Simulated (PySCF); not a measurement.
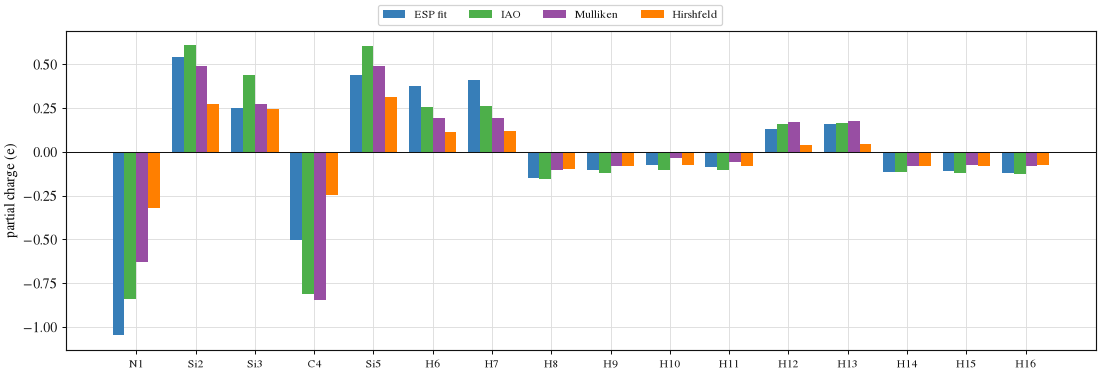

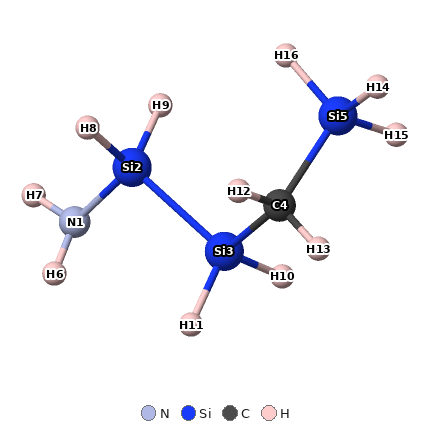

Atomic charges of CH₁₁NSi₃, SMILES N[SiH2][SiH2]C[SiH3] by 4 schemes, PBE0/pcSseg-1 with PySCF, at a GFN2-xTB geometry (no frequency check).

**Which scheme gives the smallest charges overall?**

Hirshfeld: mean absolute charge Hirshfeld 0.14, Mulliken 0.25, ESP fit 0.29, IAO 0.31 e.

**On which atom do the schemes disagree most?**

On N1: ESP fit −1.05, IAO −0.84, Mulliken −0.63, Hirshfeld −0.32 e.

Known limits of this run: the tight-binding geometry is rougher than a DFT one and adds to the error; one conformer of a flexible molecule.

The PBE0/pcSseg-1 NMR shielding run behind this (16 atoms in its input) took 20 s (wall time) on one thread of Intel Xeon Platinum 8488C, with a peak memory of 0.72 GiB. The host was shared with other jobs.
